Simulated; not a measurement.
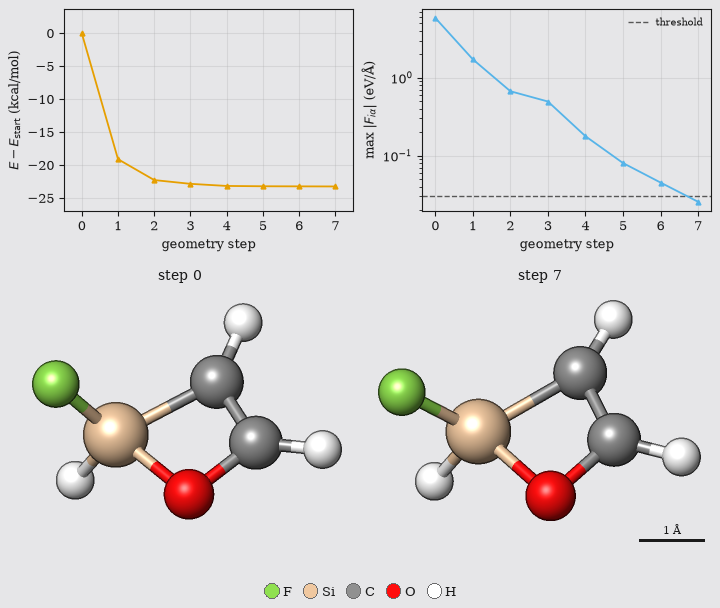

First and last geometry of a relaxation of C$_{2}$H$_{3}$FOSi (coarse preliminary run), with the history of the run. The picture is a ball-and-stick view, seen from a free direction.

The start comes from a force field.

Level of theory: RKS PBE-D4/def2-SVP. Settings: force threshold 0.03 eV/Å; at most 200 steps.

Did the run converge, and what did it change?

It converged. The energy falls by 23.2 kcal/mol in 7 geometry steps. Largest force component: 5.9 eV/Å at the start, 0.026 eV/Å at the end. The largest move after the best rigid fit is that of the F atom, 0.25 Å. Largest moves by element: F 0.25 Å, H 0.17 Å, C 0.16 Å, O 0.10 Å, Si 0.06 Å. Some distances before and after: O–Si 1.677 → 1.756 Å, F–Si 1.561 → 1.629 Å, C–Si 1.774 → 1.836 Å, C–C 1.304 → 1.365 Å. Among the angles between lasting bonds that change: F–Si–H 118.4° → 106.2°, F–Si–C 110.9° → 121.3°, O–C–H 126.5° → 116.1°.

A run of the calculation behind this (8 atoms in its input) took 15 s of wall time on 2 threads of Arm Neoverse V1. The command was `dft run in.yaml --threads 2 --pin off --events-out ev --progress --plain --max-ram 4352MiB`. The host was shared, so the time is rough. The program was a development build.
